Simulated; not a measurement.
# Capture of an electron: V_O in MgO

An O vacancy (V_O) in MgO (Fm3̄m), in a supercell of 216 atoms. It takes up an electron and goes from charge +1 to 0, without light: the energy goes into the lattice (PBEsol curves).

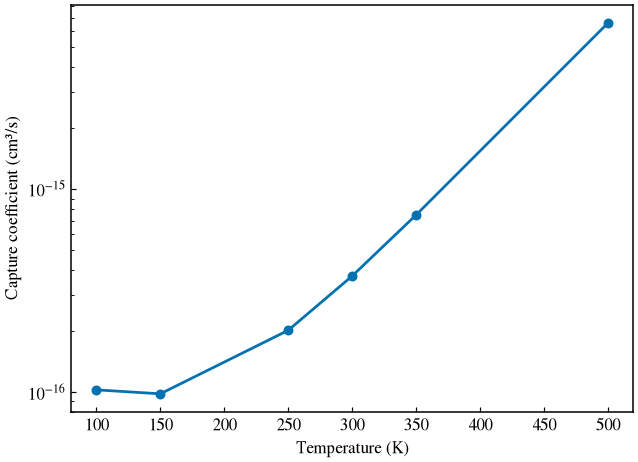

At 300 K the coefficient is 3.7 × 10⁻¹⁶ cm³/s. With 1 × 10¹⁶ such defects per cm³ a free electron would last about 0.27 s if nothing else caught it; capture with light isn't counted. From 100 to 500 K it changes by a factor of 64, upwards, as is usual for capture by vibrations. Only one effective coordinate of the defect is counted, no long-range polar vibration of the host. In PBEsol each capture sets 2.04 eV free, which goes into vibrations; as the gap is too small there, the true figure may well be larger. Such rates depend exponentially on the curves, so errors of a power of ten or more are common, and a semilocal functional misplaces the level.

Values given without a source come from calculations.

Measured cost of this study's runs, whether or not they are used above, on shared hosts:

| run | level | formula | atoms | charge | k-mesh | cutoff | hardware | runs | wall time |
| --- | --- | --- | --- | --- | --- | --- | --- | --- | --- |
| cell relaxation | PBEsol | MgO | 2 | 0 | 11×11×11 | 420 eV | 1 × NVIDIA GB200 with 12 threads of Arm Neoverse V2 | 1 | 1.6 s |
| DFPT phonons | PBEsol | MgO | 2 | 0 | 10×10×10 | 420 eV | 1 × NVIDIA GB200 with 12 threads of Arm Neoverse V2 | 1 | 3 s |
| SCF | PBEsol | MgO; Mg108O107 | 2 to 216 | 0 | 1×1×1 to 11×11×11 | 420 eV to 820 eV | 1 × NVIDIA GB200 with 12 threads of Arm Neoverse V2 | 4 | 1.9 to 5.4 s each |
| relaxation of atoms | PBEsol, spin-polarised | Mg108O107 | 215 | +1 | 1×1×1 | 420 eV | 1 × NVIDIA GB200 with 12 threads of Arm Neoverse V2 | 1 | 9.6 s |
| relaxation of atoms | PBEsol | Mg108O107 | 215 | 0 | 1×1×1 | 420 eV | 1 × NVIDIA GB200 with 12 threads of Arm Neoverse V2 | 1 | 9.3 s |
| SCF and fields at the nuclei, from a saved state | PBEsol, spin-polarised | Mg108O107 | 215 | +1 | 1×1×1 | 420 eV | 1 × NVIDIA GB200 with 12 threads of Arm Neoverse V2 | 1 | 9.3 s |
| SCF, from a saved state | PBEsol | Mg108O107 | 215 | 0 | 1×1×1 | 420 eV to 820 eV | 1 × NVIDIA GB200 with 12 threads of Arm Neoverse V2 | 15 | 2.6 to 5.3 s each |
| SCF and bands | PBEsol | MgO | 2 to 8 | 0 | 3×3×3 to 11×11×11 | 420 eV | 1 × NVIDIA GB200 with 12 threads of Arm Neoverse V2 | 2 | 1.8 to 2 s each |
| SCF, from a saved state | PBEsol, spin-polarised | Mg108O107 | 215 | +1 | 1×1×1 | 420 eV | 1 × NVIDIA GB200 with 12 threads of Arm Neoverse V2 | 9 | 3 to 6 s each |
| SCF and states at listed k-points, from a saved state | PBEsol | MgO | 2 | 0 | 11×11×11 | 420 eV | 1 × NVIDIA GB200 with 12 threads of Arm Neoverse V2 | 1 | 2.3 s |
| capture-carriers (post-processing) | PBEsol | Mg108O107 | 215 | 0 | – | – | 12 threads of Arm Neoverse V2 | 1 | 1.2 s |

Each time is that of one step. Some steps read the files of earlier runs, which need not all be listed here.
